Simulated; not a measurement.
Input file:

```
crystal:
  periodic: [false, false, false]
  atoms:
    - {symbol: C, position_ang: [0.302341, -0.260103, 0.275600]}
    - {symbol: N, position_ang: [-0.162176, 1.017839, -0.317787]}
    - {symbol: B, position_ang: [1.270517, -1.018509, 1.143753]}
    - {symbol: C, position_ang: [0.012345, -1.526590, 0.304571]}
    - {symbol: H, position_ang: [-0.986860, 0.929678, -0.915223]}
    - {symbol: H, position_ang: [-0.363413, 1.673533, 0.444892]}
    - {symbol: H, position_ang: [0.609244, 1.420981, -0.860465]}
    - {symbol: H, position_ang: [-0.660755, -2.298516, -0.047612]}
basis:
  gaussian: {orbitals: def2-TZVPP}
hamiltonian: {xc: pbe0, dispersion: d4}
output: {orbitals: {seedname: orbitals}}
```

Run with:

```sh
dft run in.yaml --threads 2 --pin off --events-out ev --progress --plain --max-ram 4352MiB
```

Geometry: PBE0-D4/def2-TZVP.

The calculation used RKS PBE0-D4/def2-TZVPP.

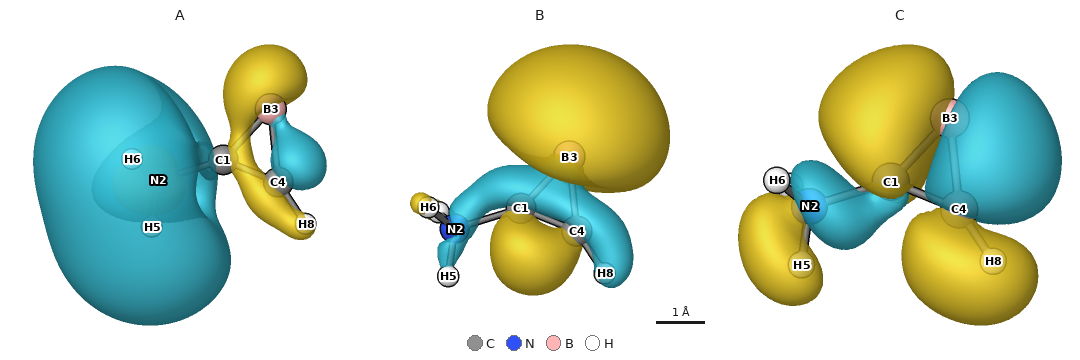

C$_{2}$H$_{4}$BN. Three frontier orbitals at ±0.06 Å⁻³ᐟ² (yellow and cyan are the two phases), in no order.

**Which picture is the HOMO−1, the HOMO and the LUMO?**

C is the HOMO−1 (−6.92 eV). Its weight (Hirshfeld) is mainly on C4 (about 30 %), B3 (about 30 %), C1 (about 25 %) and N2 (about 5 %). B is the HOMO (−3.58 eV). By Hirshfeld shares it lies mainly on B3 (about 80 %), C1 (about 10 %) and C4 (about 5 %). A is the LUMO (−1.03 eV). Its weight (Hirshfeld) is mainly on H5 (about 25 %), H6 (about 20 %), H7 (about 20 %) and N2 (about 20 %).

**What is the HOMO–LUMO gap?**

2.55 eV between the orbital energies.

The PBE0-D4/def2-TZVPP run behind this (8 atoms in its input) took 5.5 s on 2 threads of Intel Xeon at 2.5 GHz. The host was shared, and the program was a development build.
